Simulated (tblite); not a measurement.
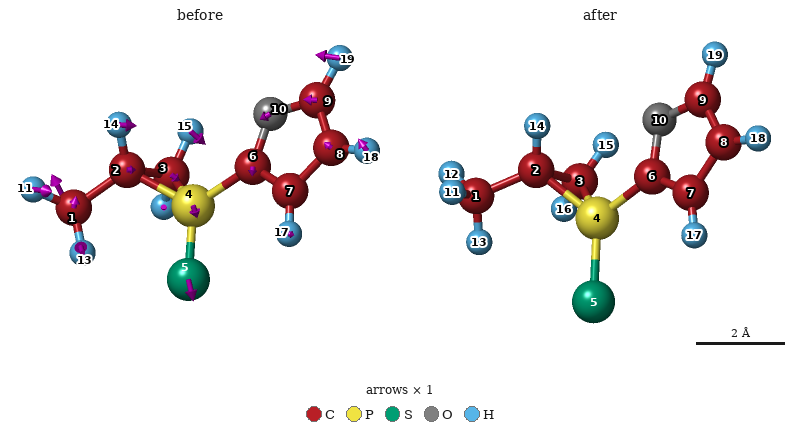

The structure of C7H9OPS before (left) and after (right) a relaxation, at one scale. The purple arrows give the displacements, at their true length.

A ball-and-stick model, seen at a tilt.

Theory: tblite 0.8.0, GFN2-xTB geometry optimisation, gas phase. 

**Describe what moved and what it gained.**

Over 93 geometry steps the energy falls by 2.066 eV. H12 moves most after the best rigid fit: 0.98 Å. By element the largest moves are H 0.98 Å, S 0.53 Å, C 0.33 Å, P 0.32 Å, O 0.29 Å. Some distances before and after: P4–S5 1.706 → 1.938 Å, C6–O10 1.296 → 1.350 Å, C2–P4 1.788 → 1.836 Å, C3–H15 1.117 → 1.082 Å. Bond angles that change, for instance: C2–P4–C6 121.3° → 108.6°, C2–P4–S5 116.2° → 126.8°, P4–C6–O10 129.6° → 119.5°. Groups turn about C1–C2 by about 35°. The run took 0.86 s on 1 thread of Arm Neoverse V1 (shared host).
